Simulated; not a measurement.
**AlBN (SMILES [B]=[N][Al]) (doublet): density, localisation and related maps**

Input

```
crystal:
  periodic: [false, false, false]
  atoms:
    - {symbol: Al, position_ang: [0.000000, 0.000000, -1.631281]}
    - {symbol: B, position_ang: [0.000000, 0.000000, 1.453272]}
    - {symbol: N, position_ang: [0.000000, 0.000000, 0.178009]}
basis:
  gaussian: {orbitals: def2-TZVPD}
magnetization: {spin_polarized: true, initial_magnetization: 1}
hamiltonian: {xc: pbe0}
output: {forces: true, orbitals: {seedname: orbitals}}
```

Command:

```sh
dft run input.yaml --threads 1 --pin off --max-ram 2610MiB --events-out events.jsonl --progress --plain --runs-dir runs
```

Geometry: r2SCAN-D4/def2-SVP.

Level of theory: isolated molecule in a Gaussian basis; Kohn-Sham density functional theory, functional PBE0.

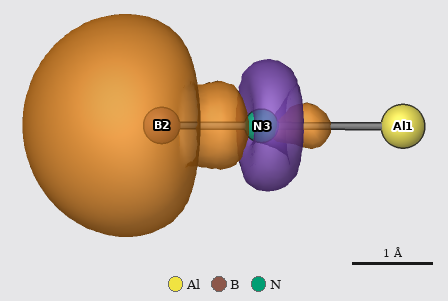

Figure 1. Isosurfaces of the spin density at +0.02 (orange) and −0.02 e/Å³ (purple), seen from one side.

### Describe the spin distribution.

The unpaired spin (1 electron) lies mostly on B2 (about 1.0), in electrons by Hirshfeld's partition.

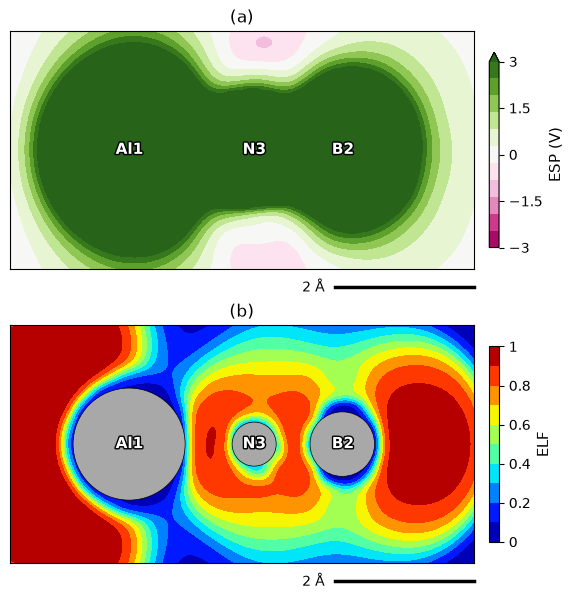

Figure 2. (a) molecular electrostatic potential; (b) electron localisation function on a plane that holds the molecular axis. Grey discs cover the atomic cores in the ELF map.

### Describe what can be read from this map.

- The plane passes through Al, B and N nuclei.
- B–N (1.28 Å): the ELF peaks at about 0.85 between the atoms; a polar covalent bond.
- Al–N (1.81 Å): the ELF peaks at about 0.90 in the valence shell of N, 0.6 Å from its nucleus, and is about 0.65 at the midpoint.
- The ELF also peaks beside N3 and B2, away from the bonds: non-bonding electrons, paired or unpaired.
- In this plane, outside the dense part of the molecule, the potential is most negative (−0.9 V) near N3.

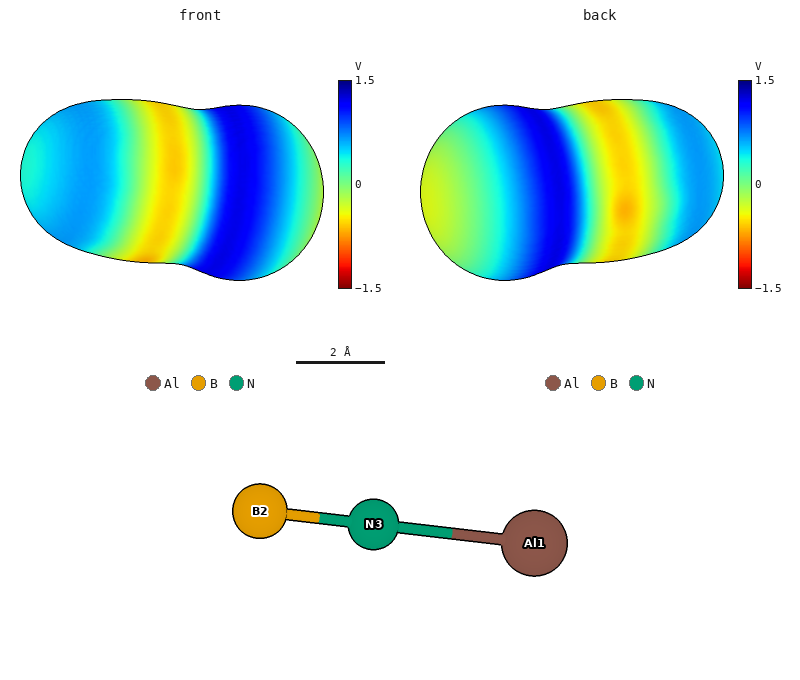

Figure 3. The molecular electrostatic potential painted on the density surface at 0.002 e/bohr³, seen from the front and from behind; red is negative and blue positive. The bare structure is drawn below in the same view.

### Which sites attract a positive test charge, and which a negative one?

A positive charge is drawn to the negative regions and a negative charge to the positive ones. The most negative region (about −0.6 V) lies over N3, the most positive (about +1.2 V) over Al1.

Cost: the run behind this (3 atoms in its input) took 8.4 s of wall time on one thread of Intel Xeon at 2.5 GHz (Skylake/Cascade Lake). The host was shared, and the program was a development build.
